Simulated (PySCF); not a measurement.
## Geometry relaxation, with input and output: BCl (charge +1)

System: BCl, charge +1, multiplicity 2.
Method: HF/6-31G*, UHF (PySCF 2.14.0).

The atoms were displaced at random from an optimised geometry. The geometry is that of the parent species in another charge or spin state.

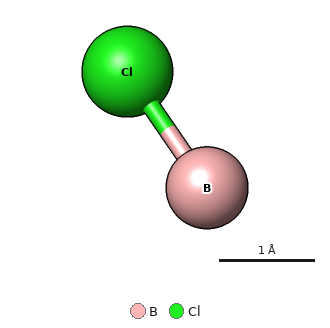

Fig. 1: The starting structure (ball-and-stick view, seen at an oblique angle).

**Input file (calc.py)**
```python
from pyscf import gto, symm
from pyscf.hessian import thermo
from pyscf.geomopt.geometric_solver import kernel as optimise

mol = gto.M(
    atom=[
    ('B', (0.007512, -0.015893, 0.005430)),
    ('Cl', (-0.010647, -0.002510, 1.592154)),
],
    basis='6-31g*',
    max_memory=1860,
    verbose=3,
    charge=1,
    spin=1,
)

mf = mol.UHF()
mf.conv_tol = 1e-10
mf = mf.newton()
converged, mol_eq = optimise(mf, maxsteps=80)
print('converged:', converged)
print(mol_eq.tostring())

mf.reset(mol_eq)
mol = mol_eq
mf.kernel()
e_final = mf.e_tot
print('Final energy', e_final)
hess = mf.Hessian().kernel()
modes = thermo.harmonic_analysis(mol, hess)
thermo.dump_normal_mode(mol, modes)
symm.geom.TOLERANCE = 1e-3  # for the symmetry number
th = thermo.thermo(mf, modes['freq_au'], 298.15, 101325)
thermo.dump_thermo(mol, th)
```

Run as:
```bash
OMP_NUM_THREADS=1 python calc.py
```

**What the program printed**
```
#|     Arguments passed to driver run_optimizer():      |#
customengine              <pyscf.geomopt.geometric_solver.PySCFEngine object>
maxiter                   80
----------------------------------------------------------
Custom engine selected.
Bonds will be generated from interatomic distances less than 1.20 times sum of covalent radii
6 internal coordinates being used (instead of 6 Cartesians)
Internal coordinate system (atoms numbered from 1):
Distance 1-2
Translation-X 1-2
Translation-Y 1-2
Translation-Z 1-2
Rotation-A 1-2
Rotation-B 1-2
Rotation-C 1-2
<class 'geometric.internal.Distance'> : 1
<class 'geometric.internal.TranslationX'> : 1
<class 'geometric.internal.TranslationY'> : 1
<class 'geometric.internal.TranslationZ'> : 1
<class 'geometric.internal.RotationA'> : 1
<class 'geometric.internal.RotationB'> : 1
<class 'geometric.internal.RotationC'> : 1
> ===== Optimization Info: ====
> Job type: Energy minimization
> Maximum number of optimization cycles: 80
> Initial / maximum trust radius (Angstrom): 0.100 / 0.300
> Convergence Criteria:
> Will converge when all 5 criteria are reached:
>  |Delta-E| < 1.00e-06
>  RMS-Grad  < 3.00e-04
>  Max-Grad  < 4.50e-04
>  RMS-Disp  < 1.20e-03
>  Max-Disp  < 1.80e-03
> === End Optimization Info ===

Geometry optimization cycle 1
Cartesian coordinates (Angstrom)
 Atom        New coordinates             dX        dY        dZ
   B   0.007512  -0.015893   0.005430    0.000000  0.000000  0.000000
  Cl  -0.010647  -0.002510   1.592154    0.000000  0.000000  0.000000

WARN: Mole.unit (angstrom) is changed to Bohr

WARN: HOMO -0.229935485100733 >= LUMO -0.229935485100733

converged SCF energy = -483.784994994967  <S^2> = 0.76167693  2S+1 = 2.011643
--------------- SecondOrderUHF_Scanner gradients ---------------
         x                y                z
0 B    -0.0000913269     0.0000673070     0.0079800971
1 Cl     0.0000913269    -0.0000673070    -0.0079800971
----------------------------------------------
cycle 1: E = -483.784994995  dE = -483.785  norm(grad) = 0.0112867
Step    0 : Gradient = 7.981e-03/7.981e-03 (rms/max) Energy = -483.7849949950
Hessian Eigenvalues: 5.00000e-02 5.00000e-02 5.00000e-02 ... 5.00000e-02 5.00000e-02 5.38399e-01

Geometry optimization cycle 2
Cartesian coordinates (Angstrom)
 Atom        New coordinates             dX        dY        dZ
   B   0.007557  -0.015926   0.001508    0.000045 -0.000033 -0.003922
  Cl  -0.010692  -0.002477   1.596076   -0.000045  0.000033  0.003922
converged SCF energy = -483.785061921951  <S^2> = 0.76159655  2S+1 = 2.0115631
--------------- SecondOrderUHF_Scanner gradients ---------------
         x                y                z
0 B    -0.0000125585     0.0000092555     0.0010973573
1 Cl     0.0000125585    -0.0000092555    -0.0010973573
----------------------------------------------
cycle 2: E = -483.785061922  dE = -6.6927e-05  norm(grad) = 0.00155205
Step    1 : Displace = 3.922e-03/3.922e-03 (rms/max) Trust = 1.000e-01 (=) Grad = 1.097e-03/1.097e-03 (rms/max) E (change) = -483.7850619220 (-6.693e-05) Quality = 1.131
Hessian Eigenvalues: 5.00000e-02 5.00000e-02 5.00000e-02 ... 5.00000e-02 5.00000e-02 4.64363e-01

Geometry optimization cycle 3
Cartesian coordinates (Angstrom)
 Atom        New coordinates             dX        dY        dZ
   B   0.007564  -0.015931   0.000883    0.000007 -0.000005 -0.000625
  Cl  -0.010699  -0.002472   1.596701   -0.000007  0.000005  0.000625
converged SCF energy = -483.785063248796  <S^2> = 0.76158356  2S+1 = 2.0115502
--------------- SecondOrderUHF_Scanner gradients ---------------
         x                y                z
0 B    -0.0000003045     0.0000002244     0.0000266110
1 Cl     0.0000003045    -0.0000002244    -0.0000266110
----------------------------------------------
cycle 3: E = -483.785063249  dE = -1.32685e-06  norm(grad) = 3.76374e-05
Step    2 : Displace = 6.253e-04/6.253e-04 (rms/max) Trust = 1.414e-01 (+) Grad = 2.661e-05/2.661e-05 (rms/max) E (change) = -483.7850632488 (-1.327e-06) Quality = 1.023
Hessian Eigenvalues: 5.00000e-02 5.00000e-02 5.00000e-02 ... 5.00000e-02 5.00000e-02 4.53102e-01

Geometry optimization cycle 4
Cartesian coordinates (Angstrom)
 Atom        New coordinates             dX        dY        dZ
   B   0.007564  -0.015931   0.000867    0.000000 -0.000000 -0.000016
  Cl  -0.010699  -0.002472   1.596717   -0.000000  0.000000  0.000016
converged SCF energy = -483.785063249577  <S^2> = 0.76158359  2S+1 = 2.0115502
--------------- SecondOrderUHF_Scanner gradients ---------------
         x                y                z
0 B     0.0000000017    -0.0000000012    -0.0000001447
1 Cl    -0.0000000017     0.0000000012     0.0000001447
----------------------------------------------
cycle 4: E = -483.78506325  dE = -7.81142e-10  norm(grad) = 2.04697e-07
```

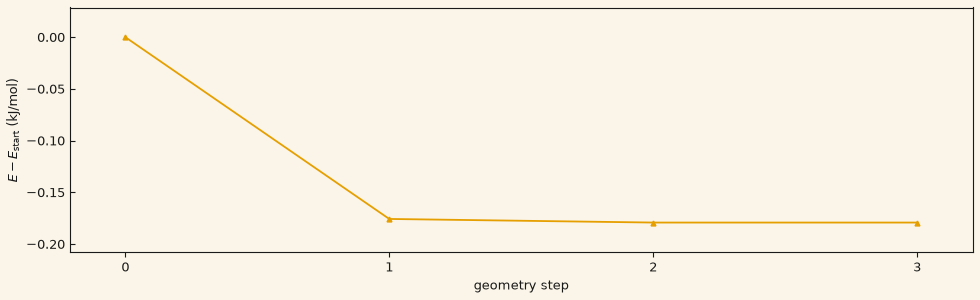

Fig. 2: Progress of the relaxation, step by step (steps are counted from 0). The largest moves after the best rigid fit, 0.005 Å, are those of B1 and Cl2. Largest moves by element: Cl 0.005 Å, B 0.005 Å. Among the contacts that change: B1–Cl2 1.587 → 1.596 Å. After 3 geometry steps the energy has fallen by 0.18 kJ/mol. The largest force component goes from 0.41 to under 0.0001 eV/Å. (Atoms are counted from 1 in the order of the input.)

```
Step    3 : Displace = 1.554e-05/1.554e-05 (rms/max) Trust = 2.000e-01 (+) Grad = 1.447e-07/1.447e-07 (rms/max) E (change) = -483.7850632496 (-7.811e-10) Quality = 0.999
Hessian Eigenvalues: 5.00000e-02 5.00000e-02 5.00000e-02 ... 5.00000e-02 5.00000e-02 4.53102e-01
Converged! =D

converged: True
B           0.00756421       -0.01593148        0.00086750
Cl         -0.01069921       -0.00247152        1.59671650

WARN: HOMO -0.230828250030926 >= LUMO -0.230828250030926

converged SCF energy = -483.78506324958  <S^2> = 0.76158309  2S+1 = 2.0115497
Final energy -483.78506324958005
Mode                                 0
Irrep
Freq [cm^-1]                     1200.0609
Reduced mass [au]                  12.9063
Force const [Dyne/A]               10.9511
Char temp [K]                    1726.6204
Normal mode                   x     y     z
       0   B                 0.00 -0.00 -0.27
       1  Cl                -0.00  0.00  0.08
temperature 298.1500 [K]
pressure 101325.00 [Pa]
Rotational constants [GHz] inf 23.95022 23.95022
Symmetry number 1
Zero-point energy (ZPE) 0.00273 [Eh]   7177.958 [J/mol]
                           tot       elec      trans        rot        vib
Entropy [J/mol/K]       217.031      5.763    156.566     54.529      0.173
Cv [J/mol/K]             21.643      0.000     12.472      8.314      0.857
Cp [J/mol/K]             29.958      0.000     20.786      8.314      0.857
Internal energy [J/mol]                      3718.434   2478.956   7221.944
Internal energy [Eh]   -483.77995  -483.78506
Enthalpy [J/mol]                             6197.391   2478.956   7221.944
Enthalpy [Eh]          -483.77901
Gibbs free energy [J/mol]                  -40482.686 -13778.859   7170.374
Gibbs free energy [Eh] -483.80365
```

**Trajectory as extended XYZ (Å, eV, eV/Å), 4 frames, from step=0 to step=3**
```
2
Properties=species:S:1:pos:R:3:forces:R:3 step=0 energy=-13164.46036
B     0.0075   -0.0159    0.0054    0.0047  -0.0035  -0.4104
Cl   -0.0106   -0.0025    1.5922   -0.0047   0.0035   0.4104
2
Properties=species:S:1:pos:R:3:forces:R:3 step=1 energy=-13164.46218
B     0.0076   -0.0159    0.0015    0.0006  -0.0005  -0.0564
Cl   -0.0107   -0.0025    1.5961   -0.0006   0.0005   0.0564
2
Properties=species:S:1:pos:R:3:forces:R:3 step=2 energy=-13164.46222
B     0.0076   -0.0159    0.0009    0.0000   0.0000  -0.0014
Cl   -0.0107   -0.0025    1.5967    0.0000   0.0000   0.0014
2
Properties=species:S:1:pos:R:3:forces:R:3 step=3 energy=-13164.46222
B     0.0076   -0.0159    0.0009    0.0000   0.0000   0.0000
Cl   -0.0107   -0.0025    1.5967    0.0000   0.0000   0.0000
```

**Results in brief**

- outcome: converged
- total energy: −483.785063 hartree
- basis functions: 32
- ⟨S²⟩: 0.762
- zero-point energy: 0.002734 hartree
- wavenumbers, lowest and highest: 1200 cm⁻¹
- hardware: 1 thread of Arm Neoverse V2, 24 GiB of memory available, shared host
- wall time: 4.5 s
- peak memory: 0.14 GiB

**Remarks**

The record of the run, not the program, notes: dipole of an ion depends on the origin.
